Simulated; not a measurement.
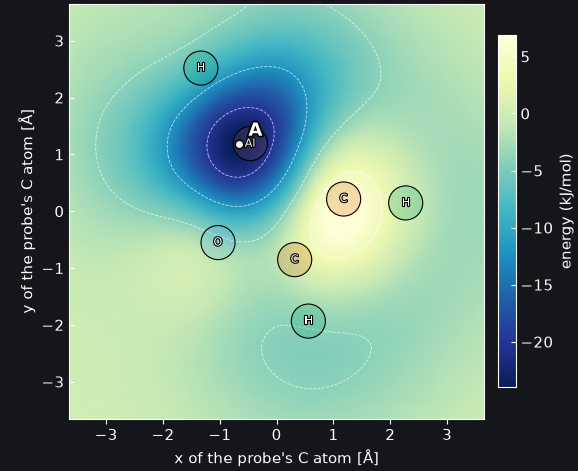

C₂H₃AlO (SMILES C1=[CH][AlH][O]1) with the probe CO. The probe is moved over a plane parallel to the molecule's main plane, 3.10 Å above it. The first coordinate is: x of the probe's C atom; the second: y of the probe's C atom. Nothing is relaxed (molecule and probe rigid, the probe upright with C nearest the plane). The scan uses an 11 × 11 grid. Points are written as (first, second). Energies are in kJ/mol, from molecule and probe far apart, each relaxed in its own basis (no counterpoise correction). The calculation used an electronic-structure code, RKS PBE-D4/def2-SVPD.

In the figure: a smooth colour map with a few white contour lines, labelled circles for the molecule's atoms, projected on the plane, the point A. Between grid points the surface is interpolated.

Question: What is the easiest way out of the well at A, and how high is the barrier?

Answer: The easiest path leads from the well at about (−0.67 Å, 1.18 Å) to the well at about (0.57 Å, −2.52 Å), about 20 kJ/mol higher. Its highest point lies about 21 kJ/mol above the bottom of the first well on the interpolated surface, at (2.92 Å, 1.46 Å). Seen from the upper well the barrier is about 1.9 kJ/mol. This is the barrier on the constrained surface; relaxing the other coordinates would change it.

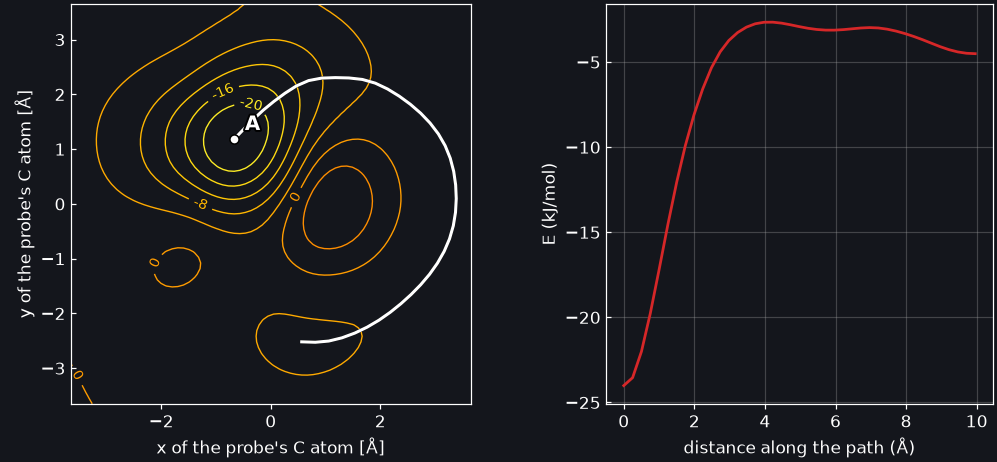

The picture shows contour lines labelled in kJ/mol, a line along the lowest path, the energy along the path at the right. Between grid points the surface is interpolated.

Timing: the run behind this (9 atoms in its input) took 14 min (wall time) on one thread of Arm Neoverse V1. Command: `dft run input.yaml --threads 1 --pin off --max-ram 2560MiB --backend cpu --events-out ev --progress --plain --runs-dir out`. The host was shared, so the time is rough. The program was a development build.
